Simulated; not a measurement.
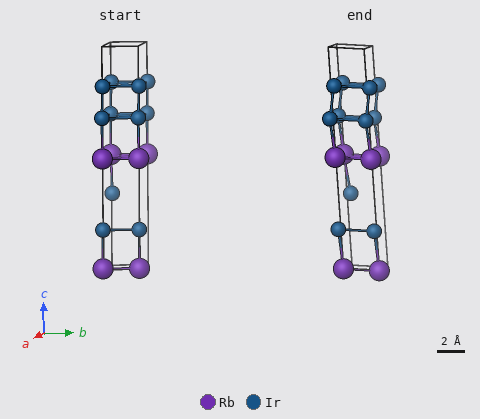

The structure of a crystal of RbIr₂ (a generated structure, set up in P1) (coarse preliminary run) before (left) and after (right) a relaxation, at one scale.

The picture is a ball-and-stick view of the cell of the calculation, seen slightly off an axis.

Theory: DFT PBE, scalar-relativistic, plane waves, PAW. Settings: plane-wave cutoff 420 eV; k-point mesh 12 × 12 × 2; occupations gaussian; smearing width 0.2 eV; no spin polarisation; cell and atoms relaxed; force threshold 0.025 eV/Å; at most 60 steps.

Question: Describe what moved and what it gained.

Answer: The run was cut off at its time limit before the relaxation converged, so the last structure is only a point on the way. An Ir atom moves most relative to the cell: 0.27 Å roughly along [−1 2 0]. By element the largest moves are Ir 0.27 Å, Rb 0.11 Å. The volume changes by −5.7 %, with a 2.893 → 2.805 Å (−3.0 %), b 2.857 → 2.820 Å (−1.3 %), c 16.900 → 16.850 Å (−0.3 %), α 92.2° → 99.7°, β 88.2° → 84.3°, γ 120.3° → 120.1°. Among the contacts that change: Ir–Rb 4.101 → 3.542 Å, Ir–Rb 4.116 → 3.576 Å, Ir–Rb 3.970 → 3.517 Å, Ir–Rb 3.088 → 2.955 Å. The space group stays P1 (No. 1). The energy falls by 71.6 meV per atom in 2 geometry steps. Largest force component: 0.96 eV/Å at the start, 0.21 eV/Å at the end. The pressure goes from −2.02 to 2.10 GPa. Cost: 6.1 min on 1 thread of Arm Neoverse V1 (shared host), peak memory 0.81 GiB.
